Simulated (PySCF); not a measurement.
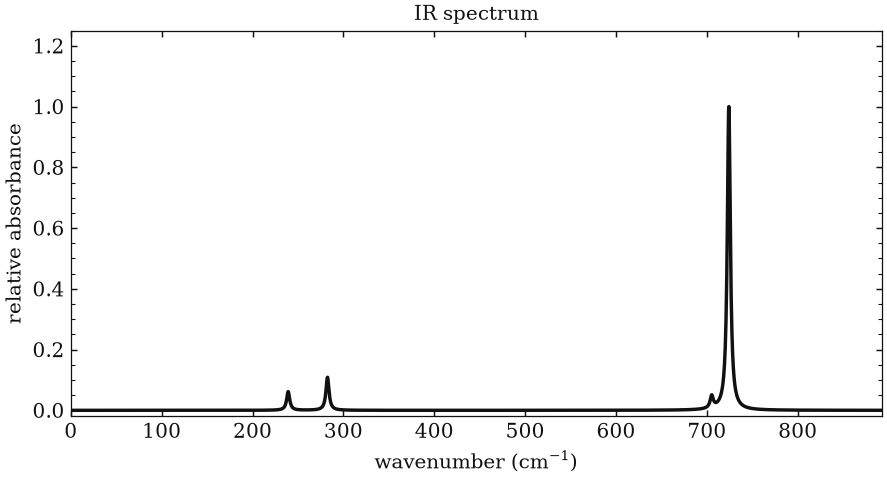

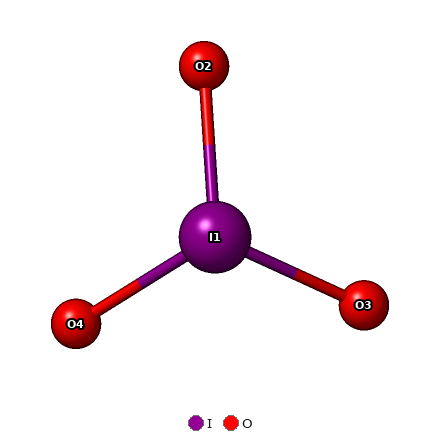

Infrared spectrum of IO₃⁻, singlet (point group C3v). Unscaled harmonic wavenumbers and double-harmonic intensities, PBE/def2-SVPD (ECP), PySCF, isolated molecule. The structure is the lowest point that the starts tried gave, with the shape that electron-pair counting expects. Degenerate modes count as one line, with their intensities summed. Lorentzian lines of 4 cm⁻¹ full width. Close modes add up in the curve.

List the modes.

```
 cm⁻¹  km/mol  symmetry
239.2    22.2    e (×2)
282.5    39.4        a1
705.3    14.6        a1
724.2   363.0    e (×2)
```

Note: double-zeta basis on some or all atoms.
